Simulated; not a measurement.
## Electronic structure of HLiO (SMILES [Li][OH]) (triplet) in real space

```xyz
3

Li   -1.2139   -0.2042   -1.4076
O    -0.0421    0.0401    0.2242
H    -0.2477   -0.6481    0.9028
```

Geometry: r2SCAN-D4/def2-TZVP.

Computed with isolated molecule in a Gaussian basis; Kohn-Sham density functional theory, functional PBE0.

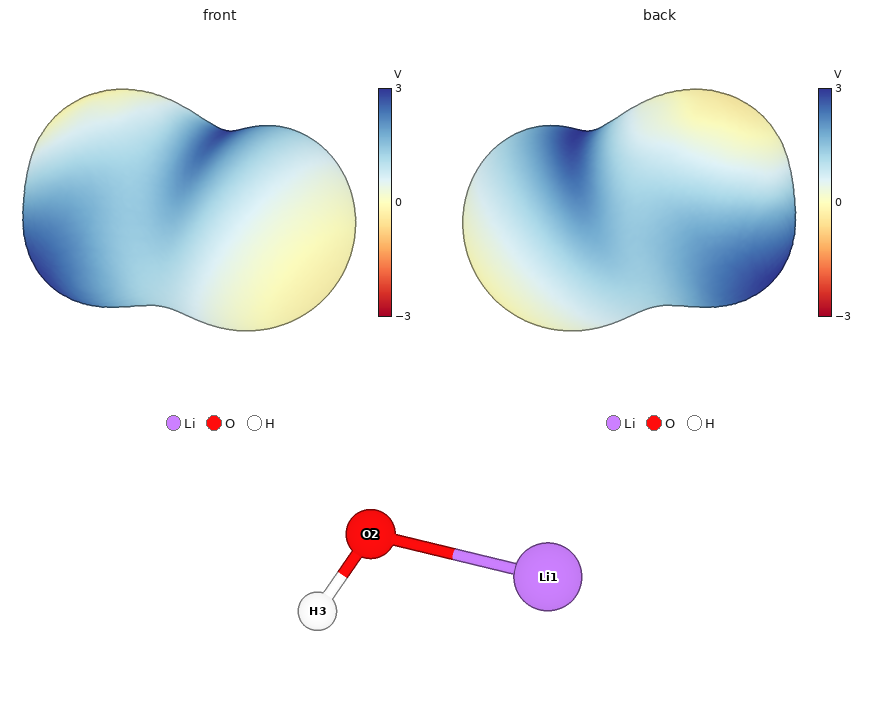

Figure 1. The electrostatic potential painted on the density surface at 0.002 e/bohr³, seen from the front and from behind; red is negative and blue positive. The bare structure is drawn below in the same view.

Which sites attract a positive test charge, and which a negative one?

Answer. A positive charge is drawn to the negative regions and a negative charge to the positive ones. The most negative region (about −0.3 V) lies over O2, the most positive (about +2.9 V, or +67 kcal/mol for a unit charge) over Li1 and H3.

How polar is the molecule by this calculation?

Answer. Its dipole moment is 2.51 D.

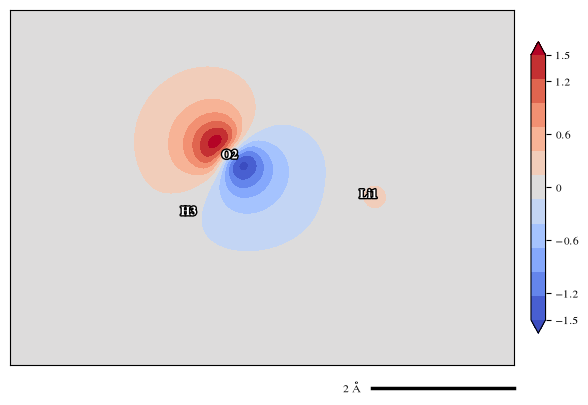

Figure 2. The HOMO−1 (α) on the molecular plane (values in Å⁻³ᐟ²; the overall sign is arbitrary).

Describe this orbital and give its energy.

Answer. Its weight (Hirshfeld) is mainly on O2 (about 90 %); it is symmetric in the molecular plane (an in-plane orbital: σ, lone-pair or in-plane π type); largely a lone pair of O2. Its energy is −11.98 eV.

Cost: the run behind this (3 atoms in its input) took 6.3 s on one thread of AMD EPYC (Zen 3). Command: `dft run input.yaml --threads 1 --pin off --max-ram 2610MiB --events-out events.jsonl --progress --plain --runs-dir runs`. The host was shared, so the time is rough. The program was a development build.
